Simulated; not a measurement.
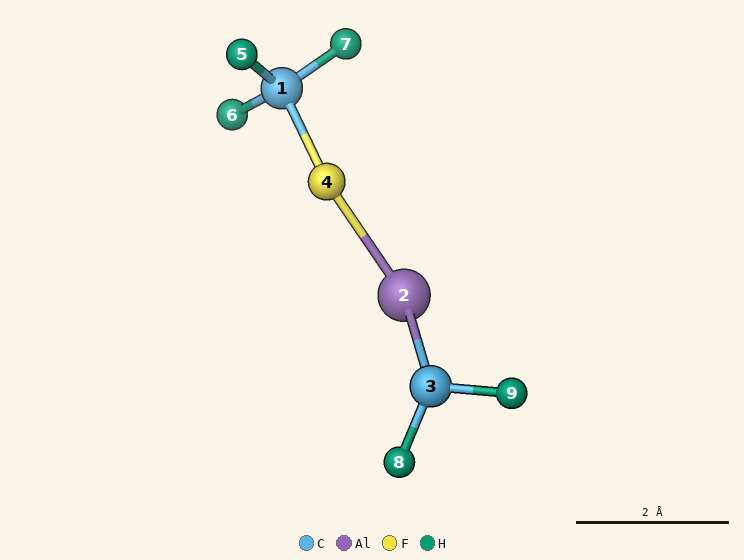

Orthographic view with a scale bar. The species has charge +1 and is a spin singlet. Computed geometry: PBE0-D4/def2-TZVP optimisation. No frequency run is at hand to confirm it as a minimum.

Write Cartesian coordinates in Å in the frame of the picture: x to the right, y up, z towards the viewer, origin at the mean of the atomic positions.

```xyz
9
C2H5AlF
C   -0.94   1.80  -0.60
Al   0.68  -0.94  -0.38
C    1.03  -2.14   1.01
F   -0.34   0.56  -0.01
H   -1.46   2.24   0.23
H   -1.59   1.45  -1.39
H   -0.09   2.38  -0.95
H    0.62  -3.14   0.84
H    2.10  -2.23   1.25
```

The PBE0-D4/def2-TZVP run behind this (9 atoms in its input) took 31 s on 2 threads of Arm Neoverse V2. The host was shared, and the program was a development build.
